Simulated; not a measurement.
A series of calculations on Si2NH9O

## 1. Relaxation

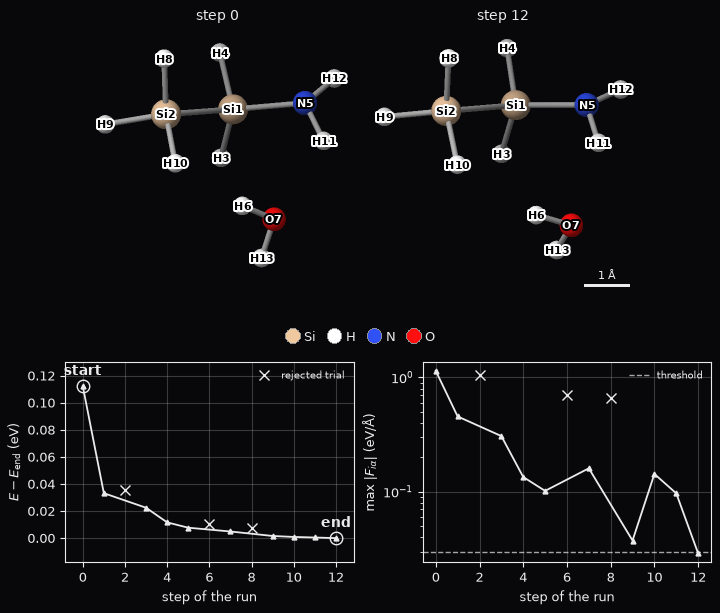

First and last geometry of a relaxation of Si$_{2}$NH$_{9}$O, with the history of the run. A ball-and-stick model, seen at a tilt.

The run was meant to prepare an end point of a later path (reaction) calculation, from a guessed geometry; whether the relaxed structure still is that end point isn't judged here.

These are results of UKS B3LYP-D4/6-31G*, not measurements.

The input:
```yaml
crystal:
  periodic: [false, false, false]
  atoms:
    - { symbol: Si, position_ang: [-0.862756, 0.384214, 0.699016] }
    - { symbol: Si, position_ang: [0.202725, -1.605502, 0.615078] }
    - { symbol: H, position_ang: [-1.990246, 0.38677, -0.287388] }
    - { symbol: H, position_ang: [-1.501309, 0.435389, 2.049692] }
    - { symbol: "N", position_ang: [0.253699, 1.710061, 0.633449] }
    - { symbol: H, position_ang: [1.00492, -0.296713, -1.637507] }
    - { symbol: O, position_ang: [0.663754, 0.551302, -1.964327] }
    - { symbol: H, position_ang: [1.0713, -1.829475, 1.804343] }
    - { symbol: H, position_ang: [-0.788954, -2.720527, 0.563937] }
    - { symbol: H, position_ang: [1.090925, -1.821393, -0.573187] }
    - { symbol: H, position_ang: [0.639846, 1.926427, -0.279585] }
    - { symbol: H, position_ang: [0.028168, 2.548339, 1.155937] }
    - { symbol: H, position_ang: [0.187928, 0.331107, -2.779357] }
magnetization:
  spin_polarized: true
basis:
  gaussian: { orbitals: "6-31G*" }
hamiltonian:
  xc: b3lyp
  dispersion: d4
relax:
  f_tol: 0.03
  max_steps: 50
```

Command:
```bash
dft run input.yaml --threads 2 --pin off --max-ram 3072MiB --backend cpu --events-out ev --progress --plain --runs-dir out
```

Read the history and describe the run.

Answer. It converged. The energy falls by 0.112 eV in 9 accepted moves (12 points after the start). Largest force component: 1.1 eV/Å at the start, 0.029 eV/Å at the end. The line search rejected the trial steps at points 2, 6, 8 of the run, counted from 0. O7 moves most after the best rigid fit: 0.40 Å. Largest moves by element: O 0.40 Å, H 0.34 Å, Si 0.14 Å, N 0.09 Å. Some distances before and after: Si1–Si2 2.259 → 2.348 Å, Si1–H3 1.498 → 1.503 Å, Si1–H4 1.495 → 1.490 Å, N5–H11 1.015 → 1.019 Å. Among the angles between lasting bonds that change: Si1–Si2–H10 115.8° → 110.8°, Si2–Si1–H4 105.4° → 109.1°, Si2–Si1–N5 111.6° → 109.1°. Cost: 51 s on 2 threads of Arm Neoverse V1, on a shared host, peak memory 0.25 GiB.

```csv
step,"E − E(0), eV","largest force component, eV/Å",note
0,0.0000,1.1417,
1,-0.0791,0.4560,
2,-0.0768,1.0527,rejected
3,-0.0899,0.3070,
4,-0.1007,0.1347,
5,-0.1046,0.1018,
6,-0.1021,0.7085,rejected
7,-0.1074,0.1604,
8,-0.1045,0.6666,rejected
9,-0.1107,0.0375,
10,-0.1114,0.1431,
11,-0.1119,0.0969,
12,-0.1123,0.0289,
```

## 2. Relaxation

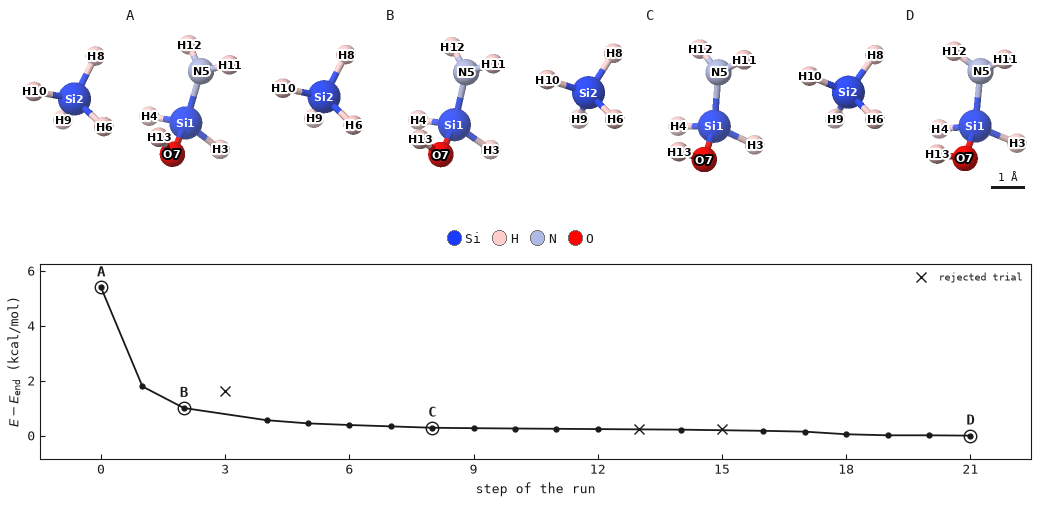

Frames of a relaxation of Si$_{2}$NH$_{9}$O, marked on the history of the run. Style: ball-and-stick. Shown at a tilt.

The run was meant to prepare an end point of a later path (reaction) calculation, from a guessed geometry; whether the relaxed structure still is that end point isn't judged here.

All numbers below come from UKS B3LYP-D4/6-31G*. Set-up: collinear spin; force threshold 0.03 eV/Å; at most 50 steps.

### Describe the path.

Over 18 accepted moves (21 points after the start) the energy falls by 5.40 kcal/mol. The largest force component goes from 1.3 to 0.011 eV/Å. The line search rejected the trial steps at points 3, 13, 15 of the run, counted from 0. H13 moves most after the best rigid fit: 0.62 Å. Largest moves by element: H 0.62 Å, O 0.42 Å, Si 0.31 Å, N 0.19 Å. Near-neighbour distances that change, for instance: Si1–O7 1.723 → 1.669 Å, Si2–H6 1.445 → 1.488 Å, Si1–H3 1.485 → 1.479 Å, Si2–H10 1.489 → 1.485 Å. Among the angles between lasting bonds that change: H3–Si1–N5 115.7° → 108.9°, N5–Si1–O7 111.2° → 117.8°, H3–Si1–H4 109.4° → 112.8°. Among other motions, groups turn about Si1–O7 by about 30°. From step 0 to 2: H atoms move most (0.35 Å), energy −4.39 kcal/mol. From step 2 to 8: H atoms move most (0.40 Å), energy −0.72 kcal/mol. From step 8 to 21: H12 moves most (0.34 Å), energy −0.29 kcal/mol.

| step | E − E(0), kcal/mol | largest force component, eV/Å | note |
| --- | --- | --- | --- |
| 0 | 0.00 | 1.3174 |  |
| 1 | -3.61 | 0.8473 |  |
| 2 | -4.39 | 0.8657 |  |
| 3 | -3.78 | 0.6555 | rejected |
| 4 | -4.83 | 0.1502 |  |
| 5 | -4.95 | 0.1015 |  |
| 6 | -5.01 | 0.1437 |  |
| 7 | -5.06 | 0.1027 |  |
| 8 | -5.11 | 0.0641 |  |
| 9 | -5.13 | 0.0487 |  |
| 10 | -5.14 | 0.0419 |  |
| 11 | -5.15 | 0.0385 |  |
| 12 | -5.16 | 0.0636 |  |
| 13 | -5.16 | 0.2933 | rejected |
| 14 | -5.18 | 0.0380 |  |
| 15 | -5.15 | 0.4554 | rejected |
| 16 | -5.22 | 0.1071 |  |
| 17 | -5.25 | 0.2690 |  |
| 18 | -5.35 | 0.0998 |  |
| 19 | -5.38 | 0.0461 |  |
| 20 | -5.38 | 0.0942 |  |
| 21 | -5.40 | 0.0108 |  |

## 3. Path

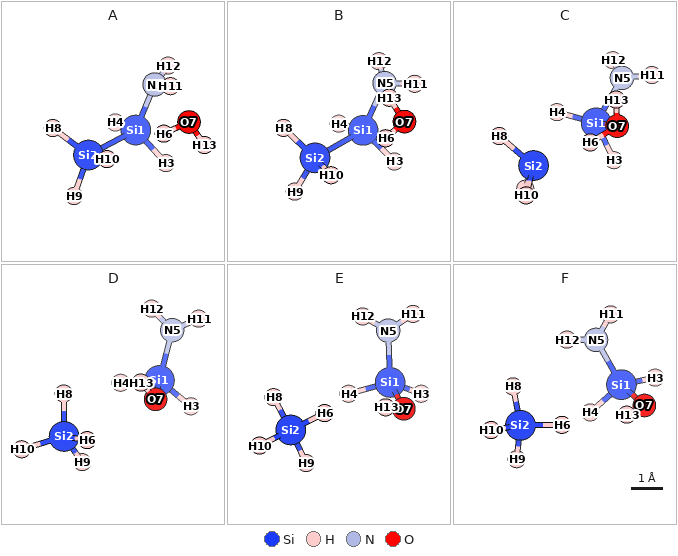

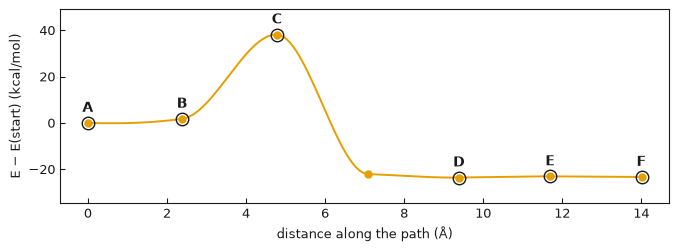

NEB run on Si₂NH₉O. Images are numbered from 0 (start) to 6 (end). Frames A to F are images 0, 1, 2, 4, 5, 6. A ball-and-stick model, seen from a free direction.

Level of theory: UKS B3LYP-D4/6-31G* in the program. Set-up: 5 movable images; climbing image; force threshold 0.05 eV/Å; iteration limit 60; starting path through a guess of the saddle point.

**What happens along the path, and what is the barrier?**

The highest point, image 2, lies 38.2 kcal/mol above the start and 61.5 kcal/mol above the end; the end is at −23.3 kcal/mol relative to the start. Image 4 lies below both ends, at −23.6 kcal/mol, which points to an intermediate minimum that so few images don't resolve. The path has more than one stage, and so few images may leave a stage unresolved. Breaking: H6–O7 (0.97 → 1.08 at the top → 3.03 Å), Si1–Si2 (2.35 → 2.90 at the top → 4.07 Å). Forming: Si1–O7 (3.54 → 1.91 at the top → 1.67 Å), Si2–H6 (3.17 → 2.11 at the top → 1.49 Å). The band converged in 37 iterations. The largest component of the band force went from 40 to 0.047 eV/Å. The climbing image converged on the top of the path. Its vibrational analysis gives one imaginary mode (579i cm⁻¹), as a transition state must have.
